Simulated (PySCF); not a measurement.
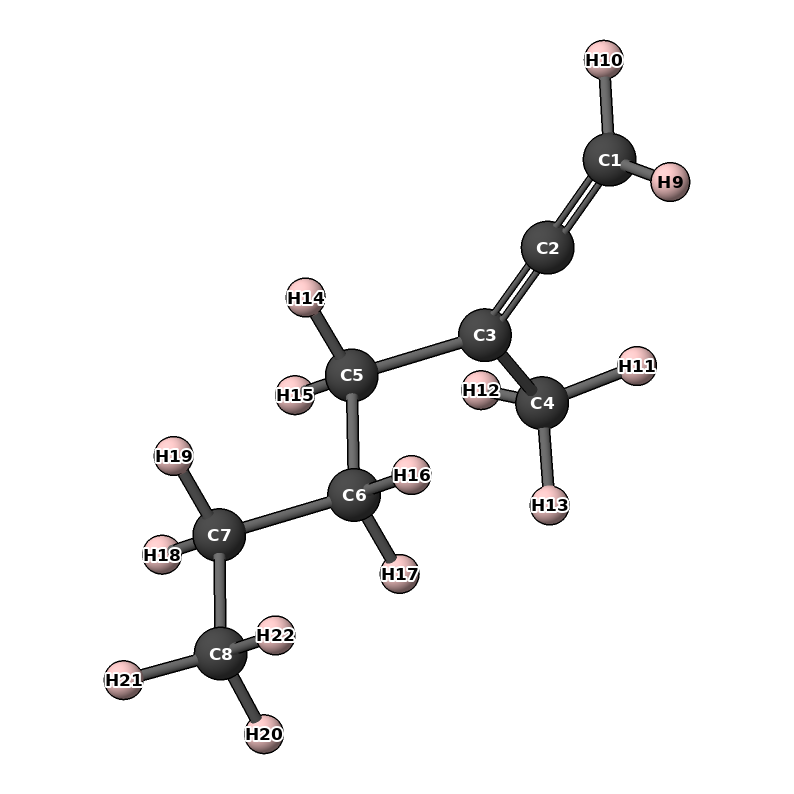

The questions are on Hirshfeld charges. The computed structure is the end point of a GFN2-xTB optimisation. No frequency run is at hand to confirm it as a minimum. Method: PBE0/pcSseg-1, gas phase (PySCF 2.14.0).

Question: Which atom carries the highest charge (most positive or least negative)?

Answer: H9, H10 (0.05 e).

Question: And the lowest?

Answer: C1 (−0.13 e).

Give the Hirshfeld charges atom by atom.

```csv
atom,value (e)
C1,−0.13
C2,−0.01
C3,0.00
C4,−0.11
C5,−0.06
C6,−0.07
C7,−0.06
C8,−0.12
H9,0.05
H10,0.05
H11,0.04
H12,0.04
H13,0.04
H14,0.04
H15,0.04
H16,0.03
H17,0.03
H18,0.04
H19,0.04
H20,0.04
H21,0.04
H22,0.04
```

Cost: the PBE0/pcSseg-1 NMR shielding run behind this (22 atoms in its input) took 34 s of wall time on one thread (processor not recorded).
